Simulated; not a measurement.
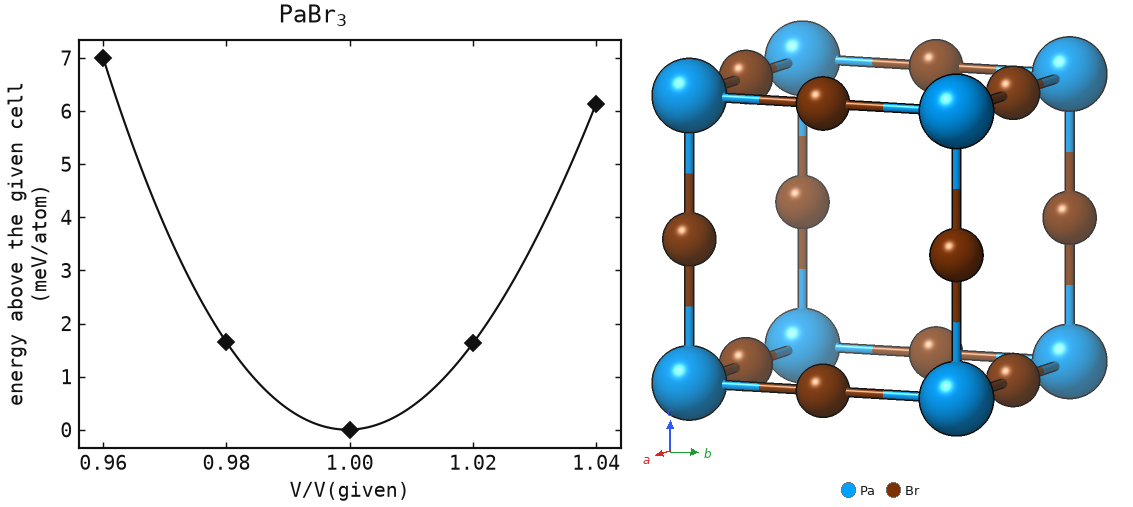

Plotted: energy above the given cell against V/V(given) for PaBr₃, space group Pm-3m (No. 221) (cell built by us, not taken from a database). The conventional cell is drawn beside the plot.

The given structure:
```
CELL_PARAMETERS angstrom
5.64920 0.00000 0.00000
0.00000 5.64920 0.00000
0.00000 0.00000 5.64920
ATOMIC_POSITIONS crystal
Pa 0.00000 0.00000 0.00000
Br 0.50000 0.00000 0.00000
Br 0.00000 0.00000 0.50000
Br 0.00000 0.50000 0.00000
```

Computed with an electronic-structure code: plane-wave density functional theory, PAW datasets, Gaussian smearing 0.05 eV: equation of state, the given cell scaled in volume with shape and atoms relaxed at each volume (as far as symmetry leaves them free); third-order Birch-Murnaghan fit. Level: PBEsol, collinear spin, no spin-orbit coupling. The state reached is ferromagnetic.

PAW set soft_2; wave cutoff 420 eV; k mesh 6×6×6.

V(given) is 45.07 Å³/atom.

From this curve and the settings, what does the calculation give for the pressure and largest site moment at the same points?

The pressure falls from 1.316 GPa at V/V(given) 0.96 to −1.026 GPa at 1.04, and changes sign near 1.00. The largest site moment rises from 1.411 μB at V/V(given) 0.96 to 1.520 μB at 1.04.

```tsv
V/V(given)	pressure (GPa)	largest site moment (μB)
0.96	1.316	1.411
0.98	0.618	1.439
1.00	0.000	1.467
1.02	-0.545	1.494
1.04	-1.026	1.520
```

Limits of the calculation: the potential is rough where the density is thin (voids or gaps).

Cost: 5 of the runs behind this (inputs of 4 atoms) took 7.8 to 22 s of wall time each (median 8.3 s), on 4 threads of Intel Xeon Platinum 8259CL (Skylake/Cascade Lake). Launch command: `dft run input.yaml --threads 4 --pin off --max-ram 4096MiB --backend cpu --events-out ev --progress --plain --runs-dir out`. The hosts were shared, so the times are rough. The program was a development build.
